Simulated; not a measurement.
## 1T-ZrSeTe monolayer in a perpendicular field

What dipole does a perpendicular field induce in the 1T-ZrSeTe monolayer? A positive field points along +c.

Program: an electronic-structure code. Level of theory: plane-wave DFT, LDA, built-in PAW. Results are calculated unless marked as measured.

### 1. The starting structure

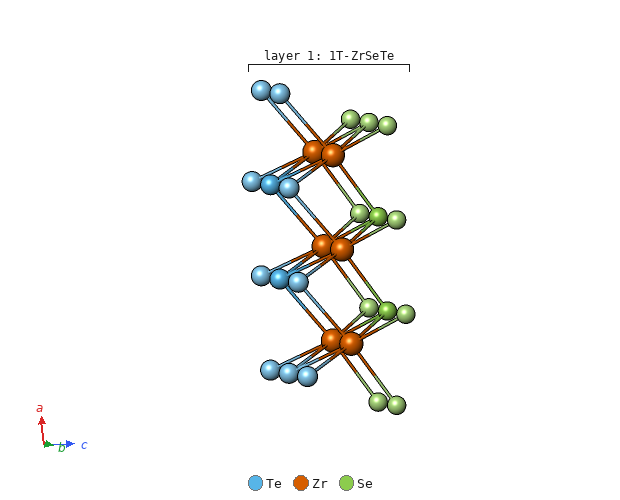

The starting structure, seen from the side, with the c axis across the page (tellurium blue, zirconium orange, selenium green). 2×1×1 cells are drawn. Some periodic images of atoms are drawn too.

The cell holds 3 atoms: 1 Te, 1 Zr and 1 Se. Its edges and angles: a = 3.885 Å, b = 3.885 Å, c = 21.622 Å, α = 90.0°, β = 90.0°, γ = 120.0°. Vacuum lies along c.

### 2. Relaxing the slab

The starting cell is a guess, so the in-plane lattice and the atoms are relaxed first, with the slab cut off from its images along the normal. The program lengthens the vector along the normal by itself, so c and the volume that it reports differ from the typed ones.

Contents of input.yaml:

```yaml
crystal:
  lattice:
    - [3.885, 0.0, 0.0]
    - [-1.9425, 3.3645086937, 0.0]
    - [0.0, 0.0, 21.621984967]
  atoms:
    - { symbol: Te, position: [0.6666666667, 0.3333333333, 0.4162430052] }
    - { symbol: Zr, position: [0.0, 0.0, 0.5066309556] }
    - { symbol: Se, position: [0.3333333333, 0.6666666667, 0.5837569948] }
  periodic: [true, true, false]
kpoints:
  mp_grid: { grid: [12, 12, 1] }
hamiltonian:
  xc: lda
scf:
  occupations: { method: fermi_dirac, width: 0.05 }
  convergence: { dr2_threshold: 1.0e-09 }
relax:
  f_tol: 0.004
  max_steps: 90
  cell: {}
output:
  write_potential: true
  write_density: true
  volumetric_format: npy
```

Launch:

```
> dft run input.yaml --threads 2 --pin off --max-ram 3072MiB --backend cpu --events-out ev --progress --plain --runs-dir out
```

Numbers of over 12 decimals in the logs are rounded to 6 here.

The log of the run:

```text
Warning: crystal.periodic: the lattice vector that does not repeat stood 0.000° off the slab's normal, 21.622 Å along it as the deck builds it. The run solves the slab on a vector along the normal, 31.044 Å long, with every atom where it was (on the deck's vector they left 18.00 Å outside them, and the widest stretch free of ions among them is 1.95 Å). A fractional position that the run reports is one of the run's ce [...]
Warning: relax.cell: scf.convergence.dr2_threshold = 1e-9 eV is looser than the 1.61674103538e-10 eV advised for a relaxation that steers and ends on the stress (1e-10 eV for each atom of the cell: 3, times the square of relax.cell.stress_2d_tol = 0.05 N/m over 13.6 Å (the atoms' height at the walk's start and 5 Å past either face), 3.671e-2 GPa, over a crystal's default 0.05). What an SCF threshold leaves in a stress goes as its square root, and in the free energy as the threshold itself, and one threshold admits the most on a small cell: [figures from the program's tests cut] Set scf.convergence.dr2_threshold to 1.61674103538e-10 eV or tighter. [rest of the remark cut]
crystal.periodic: the lattice vector that does not repeat stood 0.000° off the slab's normal, 21.622 Å along it as the deck builds it. The run solves the slab on a vector along the normal, 31.044 Å long, with every atom where it was (on the deck's vector they left 18.00 Å outside them, and the widest stretch free of ions among them is 1.95 Å). A fractional position that the run reports is one of the run's cell, which [...]
Engine: dft, aarch64-unknown-linux-gnu
Pseudopotentials: kind: paw
Pseudopotential: Te, paw, valence charge 16, recommended cutoff 420 eV (normal), Te.paw
Pseudopotential: Zr, paw, valence charge 12, recommended cutoff 420 eV (normal), Zr.paw
Pseudopotential: Se, paw, valence charge 16, recommended cutoff 420 eV (normal), Se.paw
Functional definition: SPW92
  exchange = slater_x
  correlation = pw_c
Crystal: 3 atoms, lattice volume = 405.779 Å³
Basis set: ecut = 420 eV, 8011 PW (Γ)
Bands: 27, of which v1, the nominal top of the filled ones, is band 22 counted from 1 (21 counted from 0)
Symmetry: 6 space group operations
Space group: P3m1 (ITA 156), of the structure as read, at distance tolerance 7.4e-5 Å
k-points: 19 of 144 (time reversal used)
Non-local potential: Te, projectors of the file, l = 0: 2, l = 1: 2, l = 2: 2, l = 3: 2
Non-local potential: Zr, projectors of the file, l = 0: 3, l = 1: 2, l = 2: 2, l = 3: 2
Non-local potential: Se, projectors of the file, l = 0: 2, l = 1: 2, l = 2: 3, l = 3: 1
PAW form: soft (Blöchl's): semilocal exchange-correlation on the pseudo side does not see the compensation charge
PAW frozen core: Te, regenerated for the run's functional, and the local potential with it (the file was generated under x = pbe(κ = 0.804, μ = 0.219515), c = pbe(β = 0.066725))
PAW frozen core: Zr, regenerated for the run's functional, and the local potential with it (the file was generated under x = pbe(κ = 0.804, μ = 0.219515), c = pbe(β = 0.066725))
PAW frozen core: Se, regenerated for the run's functional, and the local potential with it (the file was generated under x = pbe(κ = 0.804, μ = 0.219515), c = pbe(β = 0.066725))
PAW one-centre angular grid: Te, 590 points (default); XC on 64 Gauss nodes
PAW one-centre angular grid: Zr, 590 points (default); XC on 64 Gauss nodes
PAW one-centre angular grid: Se, 590 points (default); XC on 64 Gauss nodes
Initial density: superposition of atomic densities (neutral atoms: chi_scale 0, normalization atom), corrected by the library's trained network
Initial wavefunctions: pseudopotential atomic-orbital guess
Functional: x = slater, c = lda
SCF iter   1: F=—  HF=-16290.754415 eV  |F-HF|=—  |Δ(HF+E_count)|=         —  Δρ=2.47e-3  dr2=1.24e-1  ethr=1.77e-3  ⟨swp⟩=12.6  Hψ=3244  notcnv=0
preconditioner: auto → LDOS  [metal: Δε(μ)=0.048 eV  Ē_g=6.908 eV  σ=0.050 eV  W_gap=0.23  n_scr=36 (ndim 8)  ℏωp=7.4 eV  f_vac=0.759  D(μ)=1.10/eV (n_scr^D=6)  β→1.0]
SCF iter   2: F=—  HF=-16290.751266 eV  |F-HF|=—  |Δ(HF+E_count)|=   3.15e-3  Δρ=1.40e-3  dr2=1.06e-1  ethr=2.82e-4  ⟨swp⟩=3.9  Hψ=1133  notcnv=0  defer=1
SCF iter   3: F=—  HF=-16290.741805 eV  |F-HF|=—  |Δ(HF+E_count)|=   9.46e-3  Δρ=4.33e-4  dr2=6.14e-3  ethr=2.41e-4  ⟨swp⟩=3.1  Hψ=722  notcnv=0  defer=1
SCF iter   4: F=—  HF=-16290.741392 eV  |F-HF|=—  |Δ(HF+E_count)|=   4.13e-4  Δρ=1.28e-4  dr2=1.83e-4  ethr=1.40e-5  ⟨swp⟩=2.8  Hψ=714  notcnv=0  defer=1
SCF iter   5: F=—  HF=-16290.741395 eV  |F-HF|=—  |Δ(HF+E_count)|=   3.40e-6  Δρ=4.06e-5  dr2=6.06e-6  ethr=4.16e-7  ⟨swp⟩=3.1  Hψ=923  notcnv=0  defer=1
SCF iter   6: F=—  HF=-16290.741397 eV  |F-HF|=—  |Δ(HF+E_count)|=   2.35e-6  Δρ=1.21e-5  dr2=7.07e-7  ethr=1.38e-8  ⟨swp⟩=3.0  Hψ=974  notcnv=0  defer=1
SCF iter   7: F=—  HF=-16290.741482 eV  |F-HF|=—  |Δ(HF+E_count)|=   8.41e-5  Δρ=3.29e-6  dr2=5.50e-8  ethr=1.61e-9  ⟨swp⟩=3.1  Hψ=866  notcnv=0  defer=1
SCF iter   8: F=—  HF=-16290.741482 eV  |F-HF|=—  |Δ(HF+E_count)|=   9.10e-8  Δρ=8.98e-7  dr2=4.60e-9  ethr=1.25e-10  ⟨swp⟩=3.2  Hψ=942  notcnv=0  defer=1
SCF iter   9: F=-16290.741482 eV  HF=-16290.741482 eV  |F-HF|=1.96e-10  |Δ(HF+E_count)|=   7.48e-9  Δρ=2.68e-7  dr2=5.11e-10  ethr=2.27e-12  ⟨swp⟩=11.8  Hψ=3617  notcnv=0
SCF 1 converged in 9 iterations: F = -16290.741482 eV  dr2 = 5.11e-10
  greatest PAW one-centre occupation: 1.000 electrons in one spin orbital (limit 2), on the Se atom at site 2 (counted from 0), in its partial waves of l = 2
relax step   1: F+E_penalty+E_count = -16290.74148162 eV  Δ(F+E_penalty+E_count) = +0.000e0 eV  max|allowed force component| = 1.809e0 eV/Å  Δτ_max = 0.0000 Å  P = -4.938 N/m  Ω = 405.779 Å³  fix = [c, alpha, beta]  reactions: c -0.000 N/m  (9 SCF iters, accepted)
Crystal: 3 atoms, lattice volume = 399.355 Å³
Basis set: ecut = 420 eV, 7843 PW (Γ)
Initial density: handed on by an earlier stage of this run
Initial wavefunctions: those handed on with the density
iter 1 solved again at ethr=7.64e-4 eV; its pass at ethr=3.10e-3 eV (dr2=3.36e-1 eV) is discarded
SCF iter   1: F=—  HF=-16291.130025 eV  |F-HF|=—  |Δ(HF+E_count)|=         —  Δρ=4.62e-3  dr2=3.37e-1  ethr=7.64e-4  ⟨swp⟩=2.0  Hψ=3602  notcnv=0
preconditioner: auto → LDOS  [insulator: Δε(μ)=0.195 eV  Ē_g=7.296 eV  σ=0.050 eV  W_gap=0.67  n_scr=24 (ndim 8)  ℏωp=7.4 eV  f_vac=0.769  D(μ)=0.58/eV (n_scr^D=4)  ε∞_Penn≈2.0  β→1.0]
SCF iter   2: F=—  HF=-16291.190789 eV  |F-HF|=—  |Δ(HF+E_count)|=   6.08e-2  Δρ=5.93e-3  dr2=7.51e-1  ethr=7.64e-4  ⟨swp⟩=4.3  Hψ=994  notcnv=0
[...]
SCF iter   1: F=—  HF=-16291.071261 eV  |F-HF|=—  |Δ(HF+E_count)|=         —  Δρ=1.19e-4  dr2=2.93e-4  ethr=6.64e-7  ⟨swp⟩=4.1  Hψ=3268  notcnv=0
preconditioner: auto → LDOS  [insulator: Δε(μ)=0.177 eV  Ē_g=7.424 eV  σ=0.050 eV  W_gap=0.62  n_scr=24 (ndim 8)  ℏωp=7.4 eV  f_vac=0.768  D(μ)=0.59/eV (n_scr^D=4)  ε∞_Penn≈2.0  β→1.0]
SCF iter   2: F=—  HF=-16291.071405 eV  |F-HF|=—  |Δ(HF+E_count)|=   1.44e-4  Δρ=1.83e-4  dr2=1.81e-3  ethr=6.64e-7  ⟨swp⟩=2.3  Hψ=842  notcnv=0  recentre
SCF iter   3: F=—  HF=-16291.071232 eV  |F-HF|=—  |Δ(HF+E_count)|=   1.73e-4  Δρ=2.83e-5  dr2=8.51e-6  ethr=6.64e-7  ⟨swp⟩=3.0  Hψ=911  notcnv=0
SCF iter   4: F=—  HF=-16291.071234 eV  |F-HF|=—  |Δ(HF+E_count)|=   1.85e-6  Δρ=1.02e-5  dr2=6.38e-7  ethr=1.93e-8  ⟨swp⟩=2.8  Hψ=865  notcnv=0
SCF iter   5: F=—  HF=-16291.071317 eV  |F-HF|=—  |Δ(HF+E_count)|=   8.37e-5  Δρ=2.65e-6  dr2=1.64e-8  ethr=1.45e-9  ⟨swp⟩=2.9  Hψ=950  notcnv=0
SCF iter   6: F=—  HF=-16291.071317 eV  |F-HF|=—  |Δ(HF+E_count)|=   6.29e-8  Δρ=7.16e-7  dr2=3.38e-9  ethr=3.73e-11  ⟨swp⟩=3.2  Hψ=1111  notcnv=0
SCF iter   7: F=-16291.071317 eV  HF=-16291.071317 eV  |F-HF|=1.40e-9  |Δ(HF+E_count)|=   3.45e-9  Δρ=2.72e-7  dr2=2.56e-10  ethr=2.27e-12  ⟨swp⟩=11.7  Hψ=3641  notcnv=0
SCF 3 converged in 7 iterations: F = -16291.071317 eV  dr2 = 2.56e-10
relax step   3: F+E_penalty+E_count = -16291.07131732 eV  Δ(F+E_penalty+E_count) = -2.811e-3 eV  max|allowed force component| = 9.473e-2 eV/Å  Δτ_max = 0.0042 Å  P = -1.124 N/m  Ω = 398.522 Å³  energy of the carried Pulay correction = +2.700e-4 eV  fix = [c, alpha, beta]  reactions: c -0.000 N/m  (7 SCF iters, accepted)
[...]
relax step   4: F+E_penalty+E_count = -16291.08862685 eV  Δ(F+E_penalty+E_count) = -1.731e-2 eV  max|allowed force component| = 7.618e-2 eV/Å  Δτ_max = 0.0315 Å  P = -0.110 N/m  Ω = 386.012 Å³  energy of the carried Pulay correction = +7.470e-4 eV  fix = [c, alpha, beta]  reactions: c -0.000 N/m  (9 SCF iters, accepted)
[...]
relax step   5: F+E_penalty+E_count = -16291.09001971 eV  Δ(F+E_penalty+E_count) = -1.393e-3 eV  max|allowed force component| = 1.754e-2 eV/Å  Δτ_max = 0.0143 Å  P = -0.024 N/m  Ω = 382.846 Å³  energy of the carried Pulay correction = +8.701e-4 eV  fix = [c, alpha, beta]  reactions: c -0.000 N/m  (7 SCF iters, accepted)
[...]
relax step   6: F+E_penalty+E_count = -16291.09008463 eV  Δ(F+E_penalty+E_count) = -6.491e-5 eV  max|allowed force component| = 1.590e-3 eV/Å  Δτ_max = 0.0028 Å  P = +0.004 N/m  Ω = 382.214 Å³  energy of the carried Pulay correction = +8.948e-4 eV  fix = [c, alpha, beta]  reactions: c +0.000 N/m  (6 SCF iters, accepted)
Initial wavefunctions: pseudopotential atomic-orbital guess (no wavefunctions were taken with the density)
iter 1 solved again at ethr=5.46e-7 eV; its pass at ethr=3.10e-3 eV (dr2=2.40e-4 eV) is discarded
SCF iter   1: F=—  HF=-16291.089142 eV  |F-HF|=—  |Δ(HF+E_count)|=         —  Δρ=2.73e-5  dr2=3.92e-7  ethr=5.46e-7  ⟨swp⟩=5.7  Hψ=5197  notcnv=0
eigensolver tolerance schedule: the retry pair's looser diagonalisation over-reported the residual by 611.61 of it (diagonalisation noise at 0.12 of the residual, at the tolerance the schedule requests for it); recorded, not acted on — ethr = c·dr2/N_el stays at c = 1.0e-1
preconditioner: auto → LDOS  [metal: Δε(μ)=0.027 eV  Ē_g=7.540 eV  σ=0.050 eV  W_gap=0.13  n_scr=18 (ndim 8)  ℏωp=7.6 eV  f_vac=0.765  D(μ)=1.11/eV (n_scr^D=6)  β→1.0]
SCF iter   2: F=—  HF=-16291.089223 eV  |F-HF|=—  |Δ(HF+E_count)|=   8.09e-5  Δρ=6.57e-6  dr2=1.93e-7  ethr=8.91e-10  ⟨swp⟩=4.3  Hψ=1321  notcnv=0
SCF iter   3: F=—  HF=-16291.089223 eV  |F-HF|=—  |Δ(HF+E_count)|=   2.21e-7  Δρ=2.54e-6  dr2=4.48e-8  ethr=4.40e-10  ⟨swp⟩=2.9  Hψ=1042  notcnv=0
SCF iter   4: F=—  HF=-16291.089223 eV  |F-HF|=—  |Δ(HF+E_count)|=   1.45e-8  Δρ=4.60e-7  dr2=7.51e-10  ethr=2.27e-12  ⟨swp⟩=15.7  Hψ=5107  notcnv=0
SCF iter   5: F=-16291.089223 eV  HF=-16291.089223 eV  |F-HF|=2.44e-10  |Δ(HF+E_count)|=  4.40e-10  Δρ=1.11e-7  dr2=2.27e-10  ethr=1.71e-12  ⟨swp⟩=9.8  Hψ=2910  notcnv=0
SCF 7 converged in 5 iterations: F = -16291.089223 eV  dr2 = 2.27e-10
relax step   7: F+E_penalty+E_count = -16291.08922301 eV  Δ(F+E_penalty+E_count) = +8.616e-4 eV  max|allowed force component| = 1.662e-3 eV/Å  Δτ_max = 0.0000 Å  P = +0.001 N/m  Ω = 382.214 Å³  fix = [c, alpha, beta]  reactions: c +0.000 N/m  stress off target by 9.91e-4 N/m on what of the cell is left free  SCF on the basis re-selected at this cell (its energy is not comparable with the rows above)  (5 SCF iters)
basis re-selected at this cell: Δ(F+E_penalty+E_count) = +8.616e-4 eV, ΔP = -0.003 N/m vs the last step (what re-selecting the basis moved, of the pressure what is left beyond the Pulay correction that the steps carried, after the strain that the cell walked since its last selection, with what the two solves' SCF thresholds leave and, on support functions, any second-order correction that the steps lacked; it is no m [...]
WARN: The output density's exchange-correlation potential varies sharply where the density is thin. Do not read a vacuum level from v_tot or v_xc, or from such a field of the output density. On a cell that repeats whose density bears no net charge and no dipole along the vacuum's axis use v_es (v_loc + v_h of the components); under efield.dipole_correction with no amplitude use v_es + v_field, which holds any externa [...]
SCF converged after 5 iterations
Free energy (F): -16291.089223 eV
Harris-Foulkes:  -16291.089223 eV  (|F-HF|=2.44e-10)
Internal energy: -16291.081011 eV  (E = F + TS)
E sigma→0 (E₀):  -16291.085117 eV
Entropy (-TS):   -0.008212 eV (-2.737 meV/atom)
Fermi energy:    -5.122053 eV
--- Per-component energies (eV) ---
  E_band       = -1406.933520
  E_kinetic    = 636.380994
  E_local      = -89830.622337  (includes V_loc(G=0)·N_el)
  E_nonlocal   = -810.907865
  E_hartree    = 44622.836498
  E_xc         = -389.116628
  E_vxc        = -395.498247  (∫ρ·V_xc dr)
  E_paw        = -9185.797330  (= ΣΔE_a)
  E_vpaw       = -251.959721  (= ΣTr[D̂ρ^β])
  E_aug_tail   = -0.000750  (compensation charges beyond the density's cutoff)
  E_ewald      = 38662.879984
  E_core_change = 3.266424  (= ΣΔE_core)
  E_smearing   = -0.008212  (= −TS)
  E_closure    = 0.000000  (closes the sum)
  Σ components = -16291.089223   (vs F -16291.089223, Δ=0.00e0)
--- Forces (eV/Å), atoms counted from 1 ---
  atom   1  Te     0.00000000     0.00000000    -0.00016714
  atom   2  Zr    -0.00000000    -0.00000000    -0.00159619
  atom   3  Se    -0.00000000    -0.00000000     0.00161066
  max |Σ_I F_I| component: 1.53e-4 eV/Å
--- 2D stress c σ (N/m, compression-positive) ---
        0.000991      -0.000000       0.000000
       -0.000000       0.000991      -0.000000
        0.000000      -0.000000       0.000000
  P = ½ c Tr σ = 0.0010 N/m
--- Band table (eV; the first three rows and the last of 19) ---
  k-point 0: bands = [... 18 lower, -7.8485, -6.8758, -4.6471, -4.6471, -4.3684, -4.3684, -3.9758, -1.1834, ... 1 higher]
  k-point 1: bands = [... 18 lower, -7.8236, -6.6562, -5.4654, -5.0984, -4.2674, -3.9062, -3.6980, -1.4430, ... 1 higher]
  k-point 2: bands = [... 18 lower, -7.7729, -6.7638, -6.2754, -5.5580, -4.4467, -3.4342, -3.4034, -1.9033, ... 1 higher]
  k-point 18: bands = [... 18 lower, -8.8566, -7.7008, -7.6638, -7.3495, -3.4984, -3.2731, -3.2255, -1.3487, ... 1 higher]
  the weakly bound empty levels are not read free of the cell's end (no_gap_told)
--- Relaxed structure (6 steps of the walk, 6 accepted, 1 SCFs on fresh bases) ---
  F+E_penalty+E_count = -16291.08922301 eV   max|allowed force component| = 1.662e-3 eV/Å   (the final SCF, on the basis selected at the relaxed cell)
  cell:  # Å, volume = 382.2137 Å³
    - [3.770502, 0.0, 0]
    - [-1.885251, 3.265350, 0]
    - [0, 0, 31.043970]
  atoms:
    - { symbol: Te, position: [0.666667, 0.333333, 0.293332] }
    - { symbol: Zr, position: [7.543545929392872e-19, 0, 0.354142] }
    - { symbol: Se, position: [0.333333, 0.666667, 0.401888] }
```

Wall time 2.3 min (2 threads of Arm Neoverse N1, shared host); peak memory 0.62 GiB; 4.5 min of CPU time.

The steps of the relaxation:

| step | energy less that of the first step (eV) | largest force component (eV/Å) | volume (Å³) |
| --- | --- | --- | --- |
| 1 | 0.0000 | 1.8092 | 405.78 |
| 2 | -0.3270 | 0.1735 | 399.36 |
| 3 | -0.3298 | 0.0947 | 398.52 |
| 4 | -0.3471 | 0.0762 | 386.01 |
| 5 | -0.3485 | 0.0175 | 382.85 |
| 6 | -0.3486 | 0.0016 | 382.21 |
| 7* | -0.3477 | 0.0017 | 382.21 |

Relaxation steps marked * repeat the geometry before them on a plane-wave basis chosen anew for their cell, so energy and pressure can jump there.

Forces are held to the 6 operations that the run works with; a distortion that breaks them can't arise in this run.

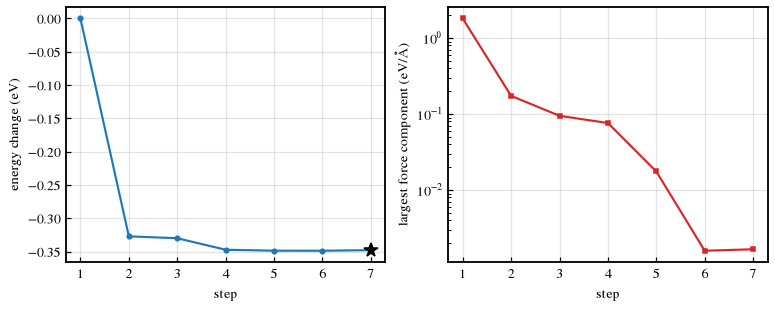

Energy and largest force along the relaxation. Stars mark steps on a basis chosen anew.

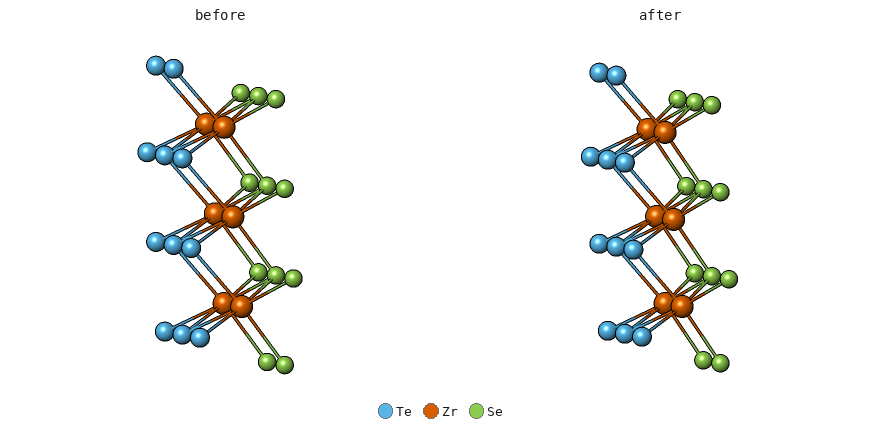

The structure before and after the relaxation, drawn at the same scale.

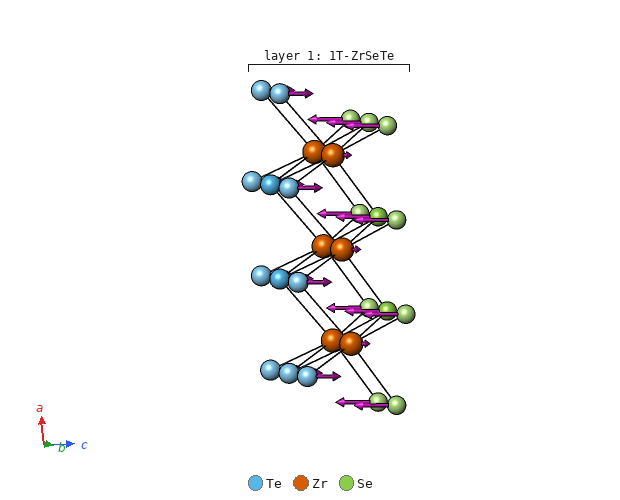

Displacements in the relaxation, exaggerated, measured against the changing cell; the longest in the cell stands for 0.15 Å. 2×1×1 cells are drawn. Some periodic images of atoms are drawn too.

| cell as run | before | after | change |
| --- | --- | --- | --- |
| a (Å) | 3.885 | 3.771 | -2.9 % |
| b (Å) | 3.885 | 3.771 | -2.9 % |

The atoms that moved most (Å, along periodic axes as changes of fractional coordinates times the final cell, across vacuum about the mean position):

| atom | dx | dy | dz | length |
| --- | --- | --- | --- | --- |
| Se3 | 0.000 | 0.000 | -0.146 | 0.146 |
| Te1 | 0.000 | 0.000 | 0.106 | 0.106 |
| Zr2 | 0.000 | 0.000 | 0.040 | 0.040 |

Final coordinates:

```cif
data_structure
_symmetry_space_group_name_H-M 'P 1'
_symmetry_Int_Tables_number 1
_cell_length_a 3.7705
_cell_length_b 3.7705
_cell_length_c 31.0440
_cell_angle_alpha 90.000
_cell_angle_beta 90.000
_cell_angle_gamma 120.000
_cell_volume 382.21
loop_
_atom_site_label
_atom_site_type_symbol
_atom_site_fract_x
_atom_site_fract_y
_atom_site_fract_z
_atom_site_occupancy
Te1 Te 0.66667 0.33333 0.29333 1
Zr2 Zr 0.00000 0.00000 0.35414 1
Se3 Se 0.33333 0.66667 0.40189 1
```

Numbers from this step:

- energy at zero smearing: -16291.0851 eV

The lattice constant a goes from 3.885 to 3.771 Å.

(Continued in part 2 of 3.)

[Logs are printed without paths, hosts, clocks, repeated set-up lines and the standing remarks that a program may print on its own settings, such as how far it seeks lower states.]

[Hosts, paths, dates, database ids (printed as entryN), source tags and the programs' standing remarks are cut or masked in the printed files.]

[Maps of the electrostatic potential energy from the program leave out the sawtooth potential of an applied field or a dipole correction, so their vacuum need not be flat; planar profiles and work functions include it.]
